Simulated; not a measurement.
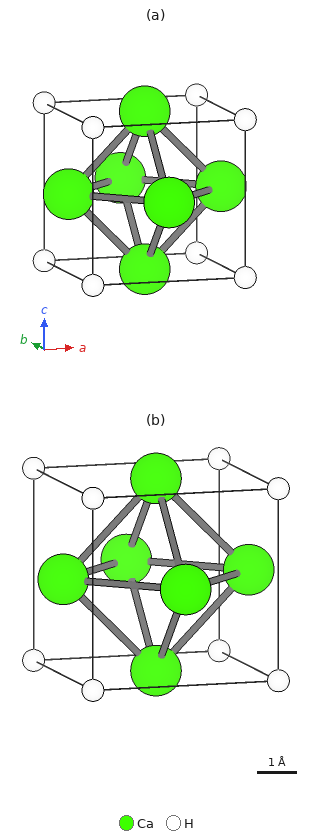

The structure of solid Ca3H (a generated structure, set up in Pm-3m) (coarse preliminary run) before (top) and after (bottom) a relaxation, at one scale.

The picture is a ball-and-stick view of the cell of the calculation, seen slightly off an axis.

The calculation used DFT PBE, scalar-relativistic, plane waves, PAW.

Input
```yaml
crystal:
  lattice:
    - [4.2052743, 0.0, 0.0]
    - [0.0, 4.2052743, 0.0]
    - [0.0, 0.0, 4.2052743]
  atoms:
    - { symbol: Ca, position: [0.5, 0.5, 0.0] }
    - { symbol: Ca, position: [0.5, 0.0, 0.5] }
    - { symbol: Ca, position: [0.0, 0.5, 0.5] }
    - { symbol: H, position: [0.0, 0.0, 0.0] }
basis:
  ecutwfc: 420
kpoints:
  mp_grid: { grid: [4, 4, 4] }
hamiltonian:
  xc: pbe
scf:
  occupations: { method: gaussian, width: 0.1 }
  lower_state_search: "off"
output:
  forces: true
  stress: true
  eigenvalues: true
relax:
  adjacent_minimum: "off"
  f_tol: 0.04
  max_steps: 70
  cell: { stress_tol: 0.4 }
```

Command:
```bash
dft run input.yaml --threads 1 --pin off --max-ram 2048MiB --backend cpu --events-out ev --progress --plain --runs-dir out
```

Q: Describe what moved and what it gained.

A: The energy falls by 2.916 eV per cell of the calculation in 6 accepted moves (8 points after the start). All forces vanish by symmetry, so only the cell relaxes. The pressure goes from 22.09 to 0.31 GPa. The SCF was repeated twice at an unchanged geometry on a basis and grid sized afresh for the cell, which shifted the energy by 88.5 meV per cell of the calculation at most. The atoms keep their places relative to the cell (all moves are under 0.005 Å). Cell: a = b = c 4.205 → 5.118 Å (+21.7 %). Volume +80.3 %. Among the contacts that change: Ca1–Ca2 2.974 → 3.619 Å. The space group stays Pm-3m (No. 221).

Limits of the set-up: the k-point mesh may be coarse for a cell with partly filled bands.

Timing: the PBE cell relaxation behind this (4 atoms in its input) took 8.5 s of wall time on one thread of Arm Neoverse V2, with a peak memory of 0.33 GiB. The host was shared, so the time is rough. The program was a development build.
